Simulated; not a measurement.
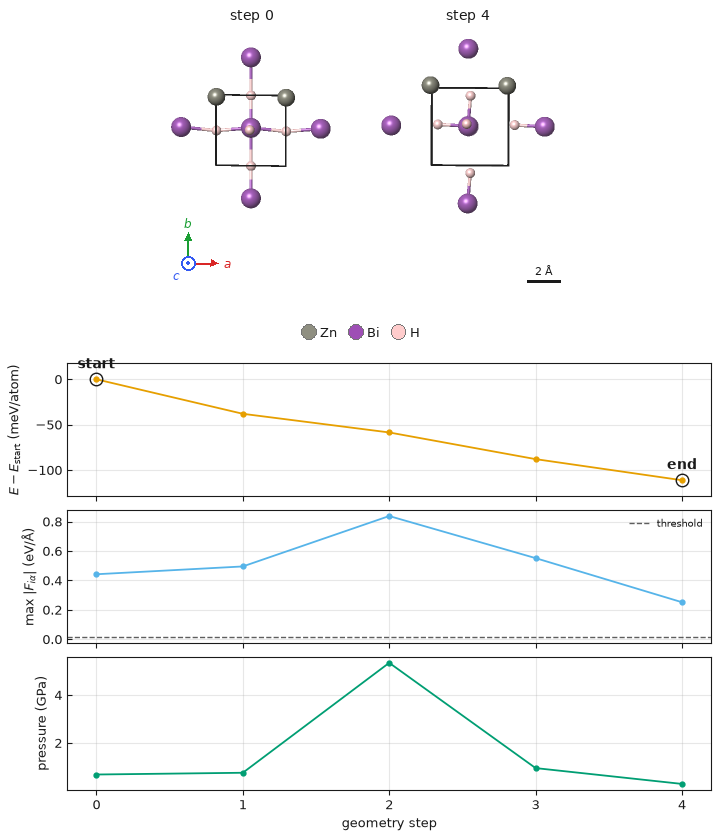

First and last geometry of a relaxation of crystalline ZnBiH3 (built on the cubic perovskite type) (coarse preliminary run), with the history of the run. The picture is a ball-and-stick view of the cell of the calculation, reduced to other axes, seen along the c axis. Lengths and directions refer to the drawn axes.

These are results of an electronic-structure code, DFT PBE, scalar-relativistic, plane waves, PAW, not measurements.

Input
```yaml
crystal:
  lattice:
    - [4.3093569887, 0.0194948374, -0.0389250728]
    - [0.0194948374, 4.2770949967, 0.0264832267]
    - [-0.0389250728, 0.0264832267, 4.2333833656]
  atoms:
    - { symbol: Zn, position: [0.9872930673, 0.0289059996, 0.0060394112] }
    - { symbol: Bi, position: [0.5164627491, 0.4637693929, 0.5010805752] }
    - { symbol: H, position: [1.024726604, 0.4953819579, 0.4831017049] }
    - { symbol: H, position: [0.4857673245, 0.0044119594, 0.5021349124] }
    - { symbol: H, position: [0.4857502551, 0.5075306903, 0.0076433962] }
basis:
  ecutwfc: 420
kpoints:
  mp_grid: { grid: [6, 6, 6] }
hamiltonian:
  xc: pbe
scf:
  occupations: { method: gaussian, width: 0.1 }
output:
  forces: true
  stress: true
  eigenvalues: true
relax:
  adjacent_minimum: "off"
  f_tol: 0.015
  max_steps: 120
  cell: { stress_tol: 0.15 }
```

Command:
```bash
dft run input.yaml --threads 1 --pin off --max-ram 2560MiB --backend cpu --events-out ev --progress --plain --runs-dir out
```

Question: What do the curves and the structures tell?

Answer: The run was cut off at its time limit before the relaxation converged, so the last structure is only a point on the way. H4 moves most relative to the cell: 0.45 Å roughly along −b. Largest moves by element: H 0.45 Å, Zn 0.30 Å, Bi 0.28 Å. The volume changes by +30.1 %, with a 4.234 → 4.658 Å (+10.0 %), b 4.277 → 4.693 Å (+9.7 %), c 4.310 → 4.645 Å (+7.8 %), α 90.5° → 90.1°, β 91.0° → 92.1°, γ 90.7° → 90.2°. Near-neighbour distances that change, for instance: Bi2–H5 2.161 → 2.834 Å, Bi2–H3 2.198 → 2.788 Å, Bi2–H4 2.315 → 2.858 Å, Bi2–H5 (another image) 2.097 → 1.828 Å. Near contacts open, among them: Bi2–H5 (2.16 → 2.83 Å). Bond angles that change, for instance: H3–Bi2–H5 85.1° → 89.5°, H4–Bi2–H5 94.3° → 91.7°. The space group stays P1 (No. 1). Over 4 geometry steps the energy falls by 111 meV per atom. The largest force component goes from 0.44 to 0.25 eV/Å. The pressure goes from 0.69 to 0.29 GPa. Cost: 2.1 min on 1 thread of Arm Neoverse V1, with other jobs on the host, peak memory 0.48 GiB.

| step | E − E(0), meV/atom | largest force component, eV/Å | pressure, GPa | volume, Å³/atom |
| --- | --- | --- | --- | --- |
| 0 | 0.00 | 0.4425 | 0.69 | 15.603 |
| 1 | -37.96 | 0.4955 | 0.76 | 16.052 |
| 2 | -58.50 | 0.8383 | 5.34 | 16.506 |
| 3 | -87.87 | 0.5521 | 0.95 | 18.170 |
| 4 | -111.10 | 0.2523 | 0.29 | 20.297 |
